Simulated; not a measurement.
## Electronic structure of N₂···H₅NSi (SMILES N#N.[SiH3]N) in real space

```yaml
atoms:
  - { symbol: N, position_ang: [0.4576, -0.5404, -2.6947] }
  - { symbol: N, position_ang: [0.5432, 0.2135, -3.4760] }
  - { symbol: Si, position_ang: [0.2450, 0.5152, 1.1315] }
  - { symbol: N, position_ang: [-0.8576, -0.5779, 0.3931] }
  - { symbol: H, position_ang: [0.9853, 1.2159, 0.0503] }
  - { symbol: H, position_ang: [-0.5401, 1.4882, 1.9344] }
  - { symbol: H, position_ang: [1.2612, -0.0934, 2.0420] }
  - { symbol: H, position_ang: [-1.5646, -1.0267, 0.9526] }
  - { symbol: H, position_ang: [-0.5301, -1.1944, -0.3333] }
```

Geometry: PBE0-D4/def2-TZVP.

Theory: RKS PBE0-D4/def2-TZVPPD.

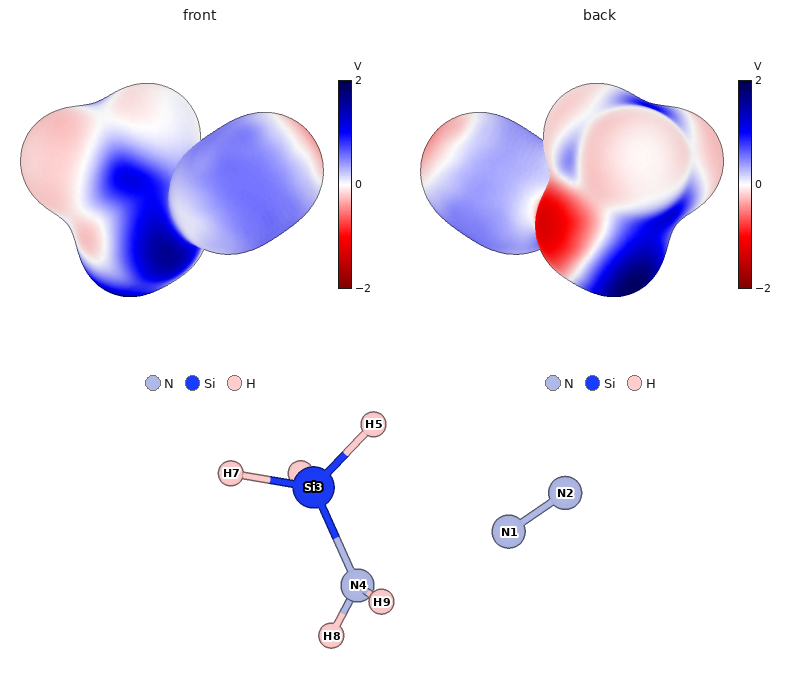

Figure 1. The molecular electrostatic potential painted on the density surface at 0.002 e/bohr³, seen from the front and from behind; red is negative and blue positive. The bare structure is drawn below in the same view.

Question: Where is the surface potential most negative and most positive?

Answer: The most negative region (about −1.2 V) lies over N4, the most positive (about +1.8 V) over H8. N4 is a likely acceptor of a hydrogen bond.

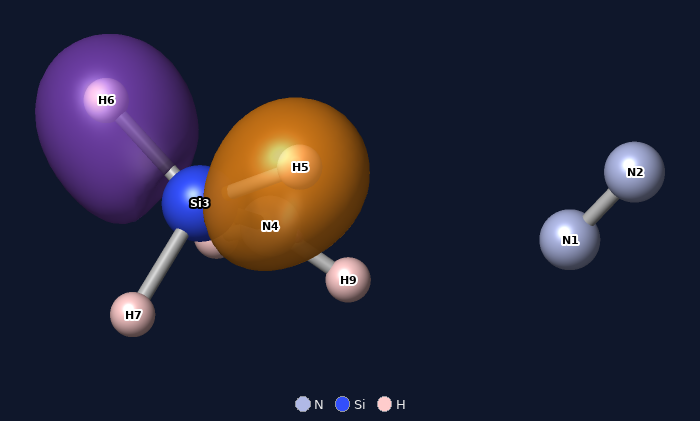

Figure 2. The HOMO−1 at ±0.2 Å⁻³ᐟ² (orange and purple are the two phases), seen from one side.

Question: What is the character of this orbital?

Answer: It lies mainly on Si3 (about 40 %), H6 (about 25 %) and H5 (about 25 %). Its energy is −9.48 eV.

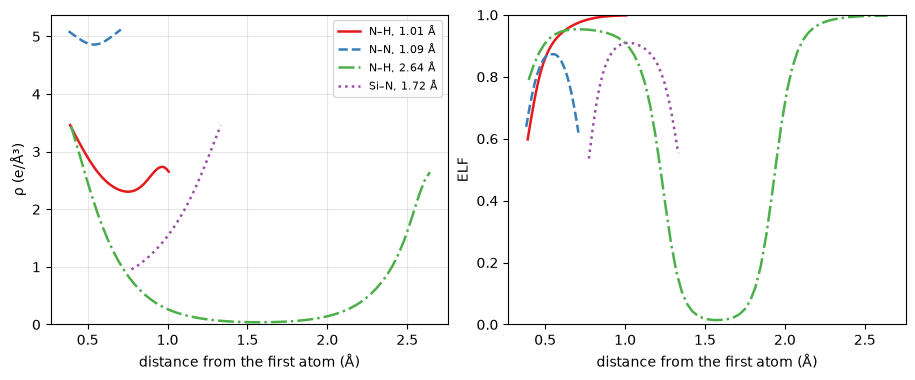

Figure 3. Electron density and ELF along straight lines between neighbouring atoms. The curves leave out the atomic cores.

Question: What can be read from the curves?

Answer: N–H (1.01 Å): ρ at the midpoint is about 2.9 e/Å³; the ELF climbs to about 1 towards the hydrogen, as it does in any bond to H (an ordinary covalent bond to hydrogen).
N–N (1.09 Å): ρ is about 4.9 e/Å³ halfway; the ELF peaks at about 0.85 between the atoms; a multiple bond.
N1···H9 (2.64 Å): the density falls to about 0.04 e/Å³ on the way; the ELF dips to about 0 between them: a weak contact between the two molecules.
Si–N (1.72 Å): ρ at the midpoint is about 1.1 e/Å³; the ELF peaks at about 0.90 between the atoms; a shared but strongly polarised pair.

Time and hardware: the PBE0-D4/def2-TZVPPD run behind this (9 atoms in its input) needed 0.95 s (wall time) on 4 threads of AMD EPYC 9R45. Launch command: `dft run in.yaml --threads 4 --pin off --events-out ev --progress --plain --max-ram 9574MiB`. The host was shared, and the program was a development build.
